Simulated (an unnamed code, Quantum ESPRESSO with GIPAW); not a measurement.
# A simulated 11B 3Q-MAS spectrum of Si4B2Ca5O16

The model is a borosilicate glass of 27 atoms, Si4B2Ca5O16, relaxed by DFT; shifts by GIPAW (PBE, against BF3·OEt2), field gradients by PAW. The triple-quantum MAS spectrum is simulated at 11.7 T (159.9 MHz, spin 3/2), sheared, with both axes in ppm so that δ_F1 = δ_iso − (10/17) δ_QIS and the centre of gravity δ_F2 = δ_iso + δ_QIS.

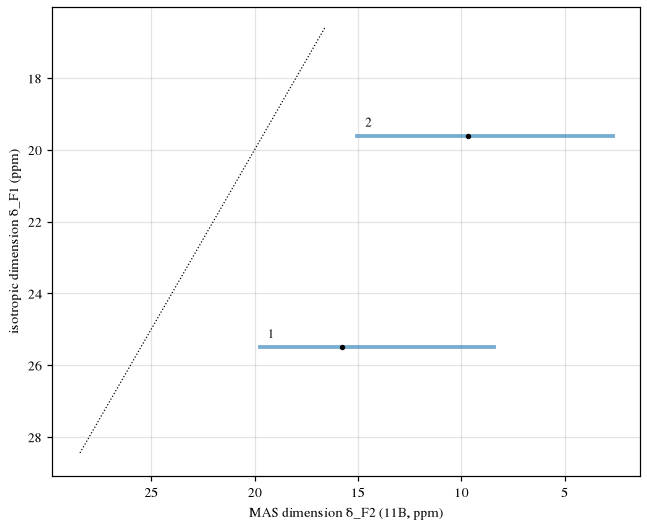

Each bar is the ridge of one atom, or of like atoms, drawn over its width; the dot is its centre of gravity, and the dotted line is δ_F1 = δ_F2.

| ridge | atoms | δ_F1 (ppm) | δ_F2 (ppm) |
| --- | --- | --- | --- |
| 1 | 1 | 25.49 | 15.77 |
| 2 | 1 | 19.61 | 9.65 |

Q: What are the isotropic shift and the quadrupolar product behind each ridge?

δ_iso = (17 δ_F1 + 10 δ_F2) / 27 and δ_QIS = (17/27)(δ_F2 − δ_F1) = −25000 (P_Q/ν0)² ppm, with P_Q = |C_Q| (1 + η²/3)^½.

```csv
ridge,δ_iso (ppm),P_Q (MHz),surroundings in the model,mean bond (Å),bridge angle (°)
1,21.9,2.50,B[3],1.396,-
2,15.9,2.53,B[3],1.389,125
```

The last columns come from the model and can't be read from the spectrum alone. The shares of structural units belong to this one small cell, cooled at 20 K/ps, and are not those of a real glass; strain and the lack of motion tend to raise C_Q of tetrahedral and modifier sites. The k mesh (2×2×2, shifted) is coarse and was not converged for this cell. The reference line of 11B has a scatter of 0.19 ppm.

Measured cost of this study's runs, whether or not they are used above (PBE, Ca5Si4B2O16, 27 atoms, k-mesh 2×2×2), on shared hosts:

| program | run | cutoff | hardware | wall time |
| --- | --- | --- | --- | --- |
| unnamed code | SCF and fields at the nuclei | 420 eV | 4 threads of Arm Neoverse V1 | 11 s |

Each time is that of one step. Some steps read the files of earlier runs, which need not all be listed here.

[Logs are printed without paths, hosts, clocks, repeated set-up lines and the standing remarks that a program may print on its own settings, such as how far it seeks lower states.]

[Hosts, paths, dates, database ids (printed as entryN), source tags and the programs' standing remarks are cut or masked in the printed files.]

[Where a shifted k mesh is named, it is that of the shielding runs; field gradients and relaxations by the unnamed code can have run on the unshifted mesh.]

[This study's Quantum ESPRESSO runs used a patched development version (8.0dev).]
